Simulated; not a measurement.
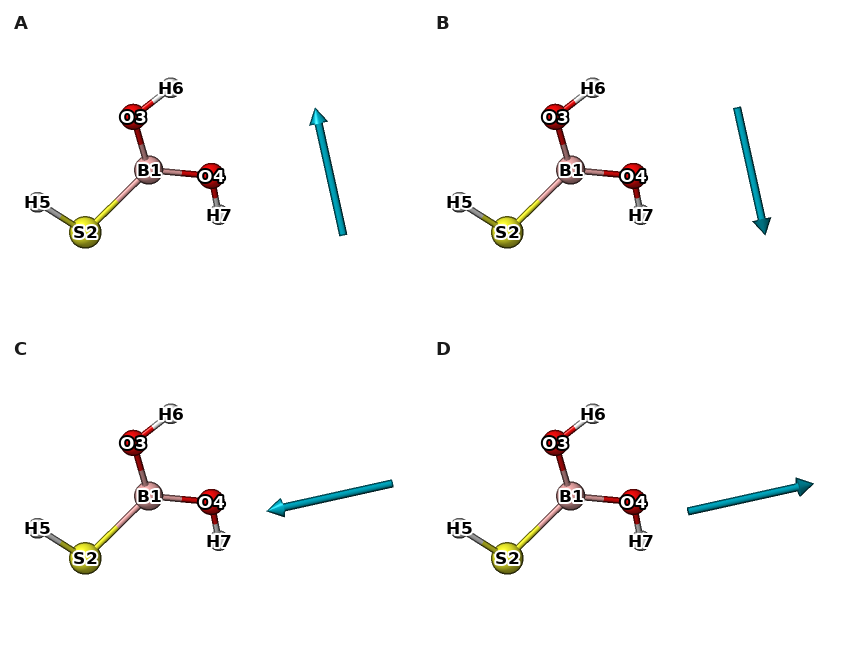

The same molecule four times, each with an arrow. The geometry was computed by an optimisation with PBE0-D4/def2-TZVP. Method: RKS PBE0-D4/def2-TZVP.

Which arrow points along the dipole moment, from the negative to the positive end?

D. The dipole moment is 1.00 D; it points from the side of H5 to the side of O4, H7 (the outermost atoms at the two ends).

Time and hardware: the PBE0-D4/def2-TZVP vibrational analysis behind this (7 atoms in its input) took 22 s of wall time on 8 threads of Arm Neoverse V2. The host was shared, and the program was a development build.
